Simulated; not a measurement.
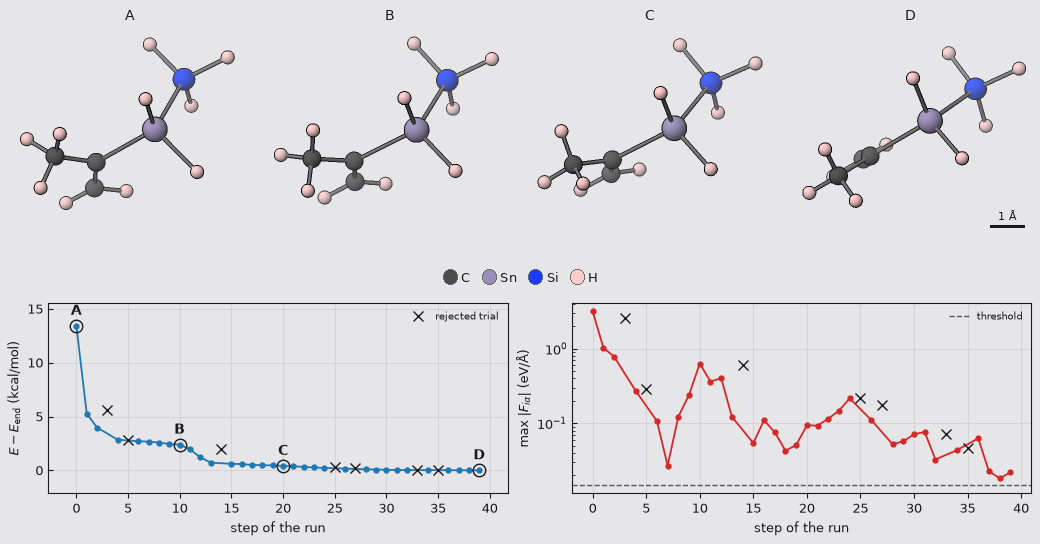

Frames of a relaxation of C3H10SiSn, marked on the history of the run. Style: ball-and-stick. Shown from a free direction.

The run was meant to prepare an end point of a later path (torsion) calculation, from a guessed geometry; whether the relaxed structure still is that end point isn't judged here.

Method: RKS BLYP-D4/def2-SVP.

Input
```yaml
crystal:
  periodic: [false, false, false]
  atoms:
    - { symbol: C, position_ang: [-0.4807, -1.3692, 1.2996] }
    - { symbol: C, position_ang: [0.347, -0.9586, 0.3522] }
    - { symbol: C, position_ang: [1.7574, -1.3582, 0.44] }
    - { symbol: Sn, position_ang: [-0.2268, 0.2352, -1.2934] }
    - { symbol: Si, position_ang: [-1.2645, 2.3638, -0.4276] }
    - { symbol: H, position_ang: [-0.22, -1.9096, 2.1363] }
    - { symbol: H, position_ang: [-1.5425, -1.0229, 1.2142] }
    - { symbol: H, position_ang: [1.911, -2.4501, 0.4466] }
    - { symbol: H, position_ang: [2.2344, -0.9409, 1.4329] }
    - { symbol: H, position_ang: [2.365, -0.9585, -0.3849] }
    - { symbol: H, position_ang: [-1.5403, -0.6477, -2.1583] }
    - { symbol: H, position_ang: [1.0755, 0.5823, -2.3218] }
    - { symbol: H, position_ang: [-1.7895, 3.2193, -1.5491] }
    - { symbol: H, position_ang: [-0.2561, 3.1142, 0.3514] }
    - { symbol: H, position_ang: [-2.3919, 2.0502, 0.4914] }
basis:
  gaussian: { orbitals: def2-SVP }
hamiltonian:
  xc: blyp
  dispersion: d4
relax:
  f_tol: 0.015
  max_steps: 40
```

Run as
```bash
dft run input.yaml --threads 2 --pin off --max-ram 3072MiB --backend cpu --events-out ev --progress --plain --runs-dir out
```

Describe the path.

Answer. The relaxation stopped without meeting its thresholds, so the last structure isn't shown to be converged. It used up its limit of 40 steps. After 32 accepted moves (39 points after the start) the energy has fallen by 13.4 kcal/mol. The largest force component goes from 3.2 to 0.022 eV/Å. The line search rejected the trial steps at points 3, 5, 14, 25, 27, 33, 35 of the run, counted from 0. The largest move after the best rigid fit is that of H9, 1.65 Å. By element the largest moves are H 1.65 Å, C 0.96 Å, Si 0.47 Å, Sn 0.29 Å. Among the contacts that change: Sn4–Si5 2.521 → 2.605 Å, C2–Sn4 2.112 → 2.192 Å, C1–H6 1.030 → 1.106 Å, C3–H9 1.178 → 1.111 Å. Bond angles that change, for instance: C2–C1–H7 116.3° → 123.1°, Si5–Sn4–H11 106.2° → 111.5°, H11–Sn4–H12 111.6° → 106.5°. Among other motions, groups turn about C2–C3 by about 60°, C2–Sn4 by about 60°. The run took 64 s on 2 threads of AMD EPYC 9R45 96-Core Processor (Zen 5), on a shared host, peak memory 0.2 GiB. From step 0 to 10: H9 moves most (0.51 Å), energy −11.0 kcal/mol. From step 10 to 20: H9 moves most (0.84 Å), energy −1.98 kcal/mol. From step 20 to 39: H7 moves most (0.80 Å), energy −0.41 kcal/mol.

```
step  E − E(0), kcal/mol  largest force component, eV/Å      note
   0                0.00                         3.1722          
   1               -8.15                         1.0318          
   2               -9.45                         0.7837          
   3               -7.81                         2.5950  rejected
   4              -10.58                         0.2748          
   5              -10.58                         0.2849  rejected
   6              -10.72                         0.1072          
   7              -10.76                         0.0271          
   8              -10.84                         0.1234          
   9              -10.98                         0.2415          
  10              -11.04                         0.6328          
  12              -12.22                         0.4053          
  13              -12.70                         0.1224          
  15              -12.82                         0.0544          
  16              -12.84                         0.1103          
  18              -12.94                         0.0431          
  19              -12.97                         0.0511          
  21              -13.05                         0.0934          
  22              -13.10                         0.1155          
  24              -13.19                         0.2166          
  25              -13.11                         0.2192  rejected
  27              -13.16                         0.1781  rejected
  28              -13.32                         0.0525          
  30              -13.37                         0.0714          
  31              -13.38                         0.0766          
  33              -13.38                         0.0726  rejected
  34              -13.40                         0.0436          
  36              -13.40                         0.0629          
  37              -13.42                         0.0228          
  39              -13.42                         0.0220
```
